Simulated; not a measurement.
**Run report: LaHg2, single-point calculation**

System: LaHg2 (P6/mmm, 3 atoms in the cell).
Method: DFT PBE, scalar-relativistic, plane waves, PAW, no spin polarisation.

It belongs to a series of runs on one base structure; here: bands on a fine mesh, Fermi surface. Figures and captions count atoms from 1; the log counts them from 0 in places.

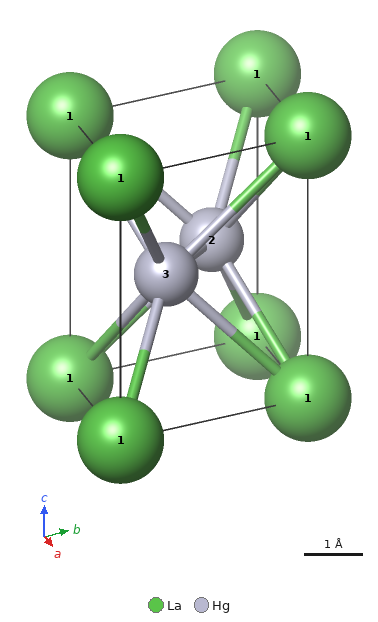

Figure 1. The input geometry (ball-and-stick view of the cell of the calculation, seen slightly off an axis; atoms are numbered from 1 in the order of the input). An atom can appear more than once, as a periodic image. Near neighbours in the periodic cell (some may lie outside the picture): La has 12 Hg at 3.45 Å; Hg has 3 Hg at 2.51 Å and 6 La at 3.45 Å.

Summary

- outcome: converged
- space group (tolerance 0.01 Å): P6/mmm (191)
- electrons treated: 51
- free energy: −33876.8886 eV
- Fermi energy: 14.924 eV
- gap on the k-point mesh: none (metallic)
- pressure: 16.21 GPa
- largest force (length of the vector): under 0.001 eV/Å
- hardware: 4 threads of Arm Neoverse V1, 24 GiB of memory available, shared host
- wall time: 9.3 s (CPU time 34 s)
- peak memory: 0.61 GiB

Remarks

Spin–orbit coupling is left out, which matters for Hg.

Input
```yaml
crystal:
  lattice:
    - [4.3557215197, 0.0, 0.0]
    - [-2.1778607598, 3.7721654878, 0.0]
    - [0.0, 0.0, 4.7162100194]
  atoms:
    - { symbol: La, position: [0.0, 0.0, 0.0] }
    - { symbol: Hg, position: [0.3333333333, 0.6666666667, 0.5] }
    - { symbol: Hg, position: [0.6666666667, 0.3333333333, 0.5] }
basis:
  ecutwfc: 420
  ecutrho_ratio: 4
kpoints:
  mp_grid: { grid: [10, 10, 8] }
hamiltonian:
  xc: pbe
scf:
  occupations: { method: gaussian, width: 0.05 }
output:
  forces: true
  stress: true
  eigenvalues: true
  eigenstates:
    nscf_kmesh: { grid: [16, 16, 14] }
    de_dk: true
    e_range: [-2.5, 2.5]
  write_density: true
  write_potential: true
  elf: true
  volumetric_format: npy
```

Command:
```bash
dft run input.yaml --threads 4 --pin off --max-ram 9216MiB --backend cpu --events-out ev --progress --plain --runs-dir out
```

Log
```
Engine: dft, aarch64-unknown-linux-gnu
Pseudopotentials: kind: paw
Pseudopotential: La, paw, valence charge 11, recommended cutoff 420 eV (normal), La.paw
Pseudopotential: Hg, paw, valence charge 20, recommended cutoff 420 eV (normal), Hg.paw
Functional definition: PBE
  parameter kappa = 0.804
  parameter beta = 0.06672455060314922
  exchange = pbe_x(kappa = kappa, mu = beta*pi^2/3)
  correlation = pbe_c(beta = beta)
Crystal: 3 atoms, lattice volume = 77.490 Å³
Basis set: ecut = 420 eV, 1545 PW (Γ), exchange–correlation on 60×60×64 points (8 copies of the dense FFT grid, shifted against one another)
Bands: 31, of which v1, the nominal top of the filled ones, is band 26 counted from 1 (25 counted from 0)
Symmetry: 24 space group operations
Space group: P6/mmm (ITA 191), of the structure as read, at distance tolerance 4.3e-5 Å
k-points: 70 of 800
Non-local potential: La, projectors of the file, l = 0: 3, l = 1: 2, l = 2: 2, l = 3: 3
Non-local potential: Hg, projectors of the file, l = 0: 3, l = 1: 2, l = 2: 2, l = 3: 1
PAW form: soft (Blöchl's): semilocal exchange-correlation on the pseudo side does not see the compensation charge
PAW one-centre angular grid: La, 590 points (default); XC on 64 Gauss nodes
PAW one-centre angular grid: Hg, 590 points (default); XC on 64 Gauss nodes
Initial density: superposition of atomic densities (neutral atoms: chi_scale 0, normalization atom), corrected by the library's trained network
Initial wavefunctions: pseudopotential atomic-orbital guess
Functional: x = pbe(κ = 0.804, μ = 0.2195149727645171), c = pbe(β = 0.06672455060314922)
SCF iter   1: F=—  HF=-33876.887172 eV  |F-HF|=—  |Δ(HF+E_count)|=         —  Δρ=3.19e-3  dr2=7.07e-3  ethr=1.77e-3  ⟨swp⟩=5.1  Hψ=7497  notcnv=0
preconditioner: auto → Kerker (q_TF=auto, 2.545 Å⁻¹)  [metal: Δε(μ)=0.012 eV  Ē_g=9.549 eV  σ=0.050 eV  W_gap=0.14  n_scr=20 (ndim 8)  ℏωp=24.2 eV  f_vac=0.000  D(μ)=4.13/eV (n_scr^D=28)]
SCF iter   2: F=—  HF=-33876.888726 eV  |F-HF|=—  |Δ(HF+E_count)|=   1.55e-3  Δρ=1.72e-3  dr2=2.22e-3  ethr=1.39e-5  ⟨swp⟩=2.7  Hψ=4696  notcnv=0  defer=74
SCF iter   3: F=—  HF=-33876.888605 eV  |F-HF|=—  |Δ(HF+E_count)|=   1.21e-4  Δρ=5.17e-4  dr2=3.36e-4  ethr=4.36e-6  ⟨swp⟩=2.1  Hψ=3690  notcnv=0  defer=74
SCF iter   4: F=—  HF=-33876.888635 eV  |F-HF|=—  |Δ(HF+E_count)|=   3.07e-5  Δρ=1.99e-4  dr2=4.69e-5  ethr=6.59e-7  ⟨swp⟩=2.5  Hψ=3303  notcnv=0  defer=74
SCF iter   5: F=—  HF=-33876.888637 eV  |F-HF|=—  |Δ(HF+E_count)|=   2.01e-6  Δρ=4.99e-5  dr2=3.66e-6  ethr=9.20e-8  ⟨swp⟩=2.6  Hψ=3652  notcnv=0  defer=74
SCF iter   6: F=—  HF=-33876.888639 eV  |F-HF|=—  |Δ(HF+E_count)|=   2.03e-6  Δρ=1.34e-5  dr2=1.40e-7  ethr=7.19e-9  ⟨swp⟩=2.0  Hψ=2666  notcnv=0  defer=74
SCF iter   7: F=—  HF=-33876.888639 eV  |F-HF|=—  |Δ(HF+E_count)|=   1.68e-8  Δρ=3.09e-6  dr2=8.69e-9  ethr=2.74e-10  ⟨swp⟩=2.2  Hψ=3442  notcnv=0  defer=74
SCF iter   8: F=—  HF=-33876.888639 eV  |F-HF|=—  |Δ(HF+E_count)|=   1.94e-9  Δρ=9.70e-7  dr2=6.14e-10  ethr=1.70e-11  ⟨swp⟩=2.0  Hψ=3329  notcnv=0  defer=74
SCF iter   9: F=—  HF=-33876.888639 eV  |F-HF|=—  |Δ(HF+E_count)|=    0.00e0  Δρ=1.65e-7  dr2=1.93e-11  ethr=1.20e-12  ⟨swp⟩=2.2  Hψ=3621  notcnv=0  defer=74
SCF iter  10: F=-33876.888639 eV  HF=-33876.888639 eV  |F-HF|=0.00e0  |Δ(HF+E_count)|=    0.00e0  Δρ=2.79e-8  dr2=5.81e-13  ethr=1.00e-12  ⟨swp⟩=9.0  Hψ=10920  notcnv=0
SCF 1 converged in 10 iterations: F = -33876.888639 eV  dr2 = 5.81e-13
  greatest PAW one-centre occupation: 1.000 electrons in one spin orbital (limit 2), on the Hg atom at site 2 (counted from 0), in its partial waves of l = 0
```

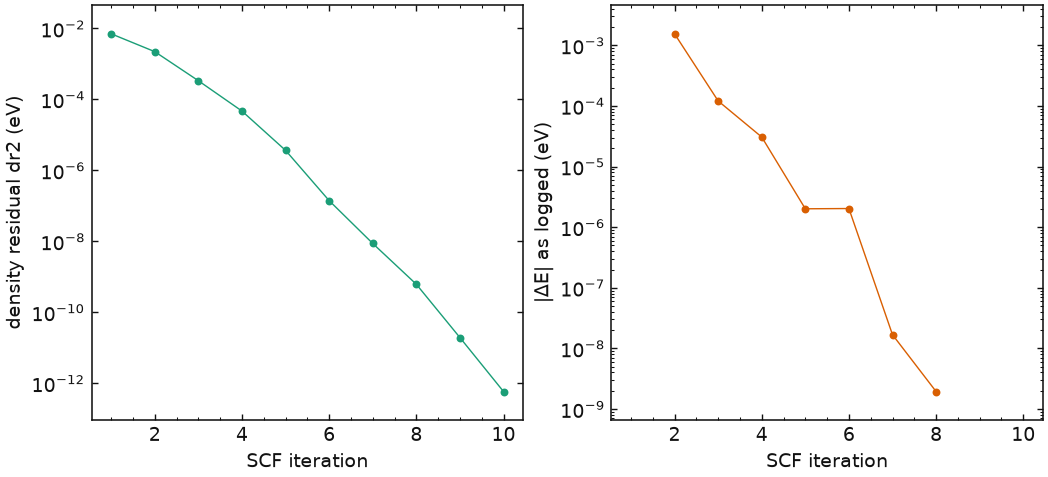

Figure 2. Convergence of the self-consistent field: density residual dr2 and size of the energy change against the SCF iteration. The residual falls at every step.

```
NSCF: frozen V_eff on 240 k-points
SCF converged after 10 iterations
Free energy (F): -33876.888639 eV
Harris-Foulkes:  -33876.888639 eV  (|F-HF|=0.00e0)
Internal energy: -33876.883393 eV  (E = F + TS)
E sigma→0 (E₀):  -33876.886016 eV
Entropy (-TS):   -0.005247 eV (-1.749 meV/atom)
Fermi energy:    14.923877 eV
--- Per-component energies (eV) ---
  E_band       = -812.958200
  E_kinetic    = 1407.262188
  E_local      = -6748.430175  (includes V_loc(G=0)·N_el)
  E_nonlocal   = 234.541491
  E_hartree    = 2957.359362
  E_xc         = -585.202644
  E_vxc        = -679.104568  (∫ρ·V_xc dr)
  E_paw        = -25302.433671  (= ΣΔE_a)
  E_vpaw       = -941.947769  (= ΣTr[D̂ρ^β])
  E_aug_tail   = 0.001886  (compensation charges beyond the density's cutoff)
  E_ewald      = -5839.981829
  E_smearing   = -0.005247  (= −TS)
  E_closure    = -0.000000  (closes the sum)
  Σ components = -33876.888639   (vs F -33876.888639, Δ=0.00e0)
--- Forces (eV/Å), atoms counted from 1 ---
  atom   1  La    -0.00000000     0.00000000     0.00000000
  atom   2  Hg     0.00000000    -0.00000000     0.00000000
  atom   3  Hg    -0.00000000     0.00000000     0.00000000
  max |Σ_I F_I| component: 3.70e-17 eV/Å
--- Stress (GPa, compression-positive) ---
       23.845788      -0.000000       0.000000
       -0.000000      23.845788       0.000000
        0.000000       0.000000       0.951660
  P = ⅓ Tr σ = 16.2144 GPa (162.144 kbar)
--- Band table (eV; the first three rows and the last of 70) ---
  k-point 0: bands = ["-100.7399", "-100.7085", "-49.3308", "-49.3308", "-49.1351", "-49.0812", "-49.0644", "-49.0644", "-18.1702", "-1.8457", "-1.7375", "-1.7375", "4.9998", "6.5980", "6.5980", "6.6232", "6.6232", "7.1922", "7.2334", "7.2334", "8.1383", "8.1383", "8.2080", "15.0329", "15.2275", "15.3706", "15.3706", "16.1380", "16.5480", "16.5480", "16.5489"]
  k-point 1: bands = ["-100.7399", "-100.7085", "-49.3308", "-49.3308", "-49.1351", "-49.0812", "-49.0644", "-49.0644", "-18.1694", "-1.8752", "-1.7364", "-1.7364", "5.0542", "6.5859", "6.5859", "6.6259", "6.6259", "7.2146", "7.2146", "7.2956", "8.1566", "8.1566", "8.2251", "14.2092", "15.4777", "15.4777", "15.6703", "16.1356", "16.5540", "16.5540", "16.5544"]
  k-point 2: bands = ["-100.7399", "-100.7085", "-49.3308", "-49.3308", "-49.1351", "-49.0812", "-49.0644", "-49.0644", "-18.1674", "-1.9448", "-1.7337", "-1.7337", "5.1779", "6.5605", "6.5605", "6.6287", "6.6287", "7.1719", "7.1719", "7.5921", "8.1981", "8.1981", "8.2670", "13.0676", "15.7590", "15.7590", "16.0447", "16.1295", "16.5689", "16.5689", "16.5815"]
  k-point 69: bands = ["-100.7262", "-100.7222", "-49.3566", "-49.2179", "-49.1786", "-49.1116", "-49.1048", "-49.0381", "-18.1429", "-1.9596", "-1.9150", "-1.9085", "5.2440", "5.9633", "5.9701", "6.2214", "7.1917", "7.4373", "7.9337", "7.9736", "8.5727", "9.5290", "9.8534", "10.5210", "14.1776", "14.5755", "14.6421", "16.3574", "16.5070", "16.5322", "16.5513"]
--- Fermi surface from the table of eigenstates, both spin states counted (twice the sheets' area in a run without spin) ---
  How far the three rows differ hints at the mesh's error and does not bound it.
  reading                E - E_F (eV)   area (Å⁻²)  resistivity times mean free path along x, y, z (Ω·m²), under one mean free path over the surface
  by tetrahedra                0.0124       27.450  9.2388e-16  9.2388e-16  1.8906e-15
  by the states' slopes  not read: the table lacks a row of a band that the level cuts (widen output.eigenstates.e_range, raise output.eigenstates.top_band)
  on every second point        0.0243       26.887  9.5744e-16  9.5744e-16  1.8197e-15
```

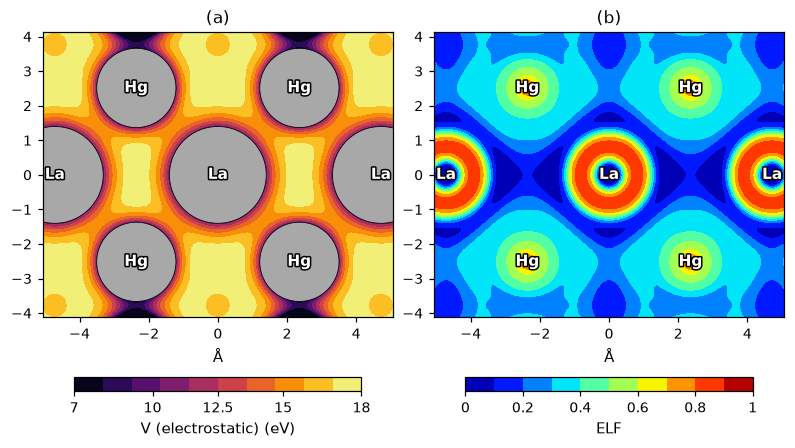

Figure 3. (a) electrostatic potential energy of an electron; (b) ELF on the (110) plane of the conventional cell. Grey discs, where drawn, cover atomic cores. Atoms in the plane: La and Hg. La–Hg (3.45 Å): the ELF is about 0.15 at the midpoint; no localised pair between them. The strong features right at La and Hg lie inside the PAW spheres (semicore, d or f shells) and say nothing about bonding. Outside the cores the potential energy rises away from the atoms and is highest about 2.3 Å from the nearest atoms; outside the discs it spans about 11 eV, and its zero is arbitrary. In a PAW calculation such maps are meaningful between the atoms, not at the nuclei.

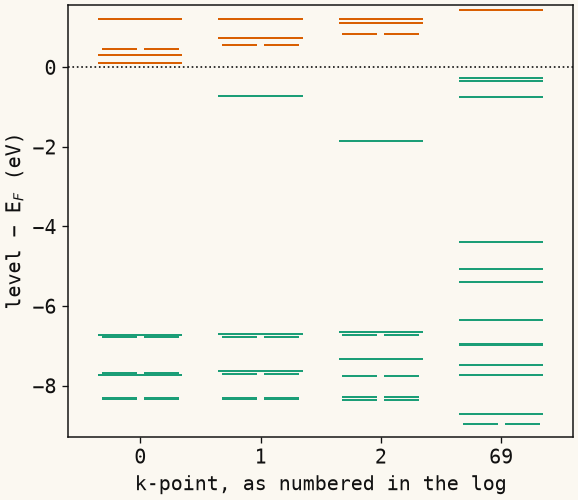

Figure 4. Kohn–Sham levels near the Fermi level (dotted) at the few k-points that the log prints; levels within 0.02 eV of each other stand side by side. The system is metallic on the full mesh.
